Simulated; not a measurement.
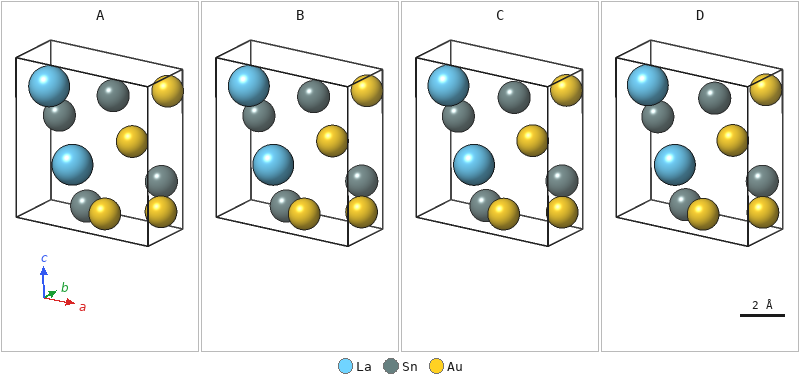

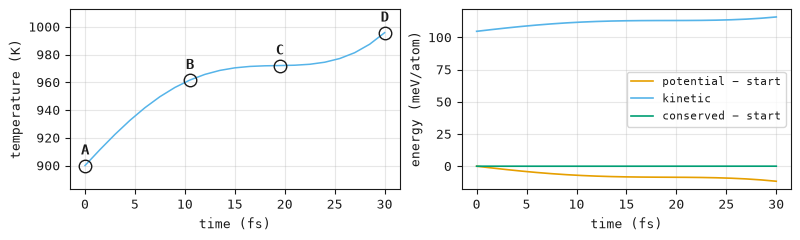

Molecular dynamics of an amorphous cell of composition LaSn₂Au₂ (10 atoms in the cell), 30 fs long. Frames (A at 0 fs, B at 10.5 fs, C at 19.5 fs, D at 30 fs) and the history of the run. The picture is a spheres-only view of the simulation cell, seen slightly off an axis.

All numbers below come from an electronic-structure code, DFT, PAW plane waves, PBE. Set-up: plane-wave cutoff 420 eV; k-point mesh 3 × 3 × 2; Fermi-Dirac smearing 0.05 eV; Nosé-Hoover thermostat (NVT); set temperature 900 K; time step 1.5 fs.

Q: Describe the run.

A: In the second half of the run the atoms are, in the root-mean-square, this far from where they began (common drift taken out): La 0.11 Å, Sn 0.08 Å, Au 0.08 Å. The run lasts only 30 fs, too short to tell vibration from diffusion. Over the second half the temperature averages 977 K (spread ±8 K). The potential energy in the second half lies on average 9.2 meV per atom below the first frame. The conserved quantity stays between −0.0071 and 0.023 meV per atom of its start. A straight-line fit has a slope that amounts to +0.027 meV per atom over 30 fs (under 0.1 % of the mean kinetic energy), and the ripple about it is 0.2 % of the kinetic energy's fluctuation. With a drift under 2 % and a ripple under 7 %, the integration is accurate.

Limits of the set-up: the k-point mesh may be coarse for a cell with partly filled bands; the periodic images lie only 5.1 Å apart, so the values are limited by the cell's size.

The run took 5.1 min on 2 threads of Arm Neoverse N1, on a shared host, peak memory 0.82 GiB.
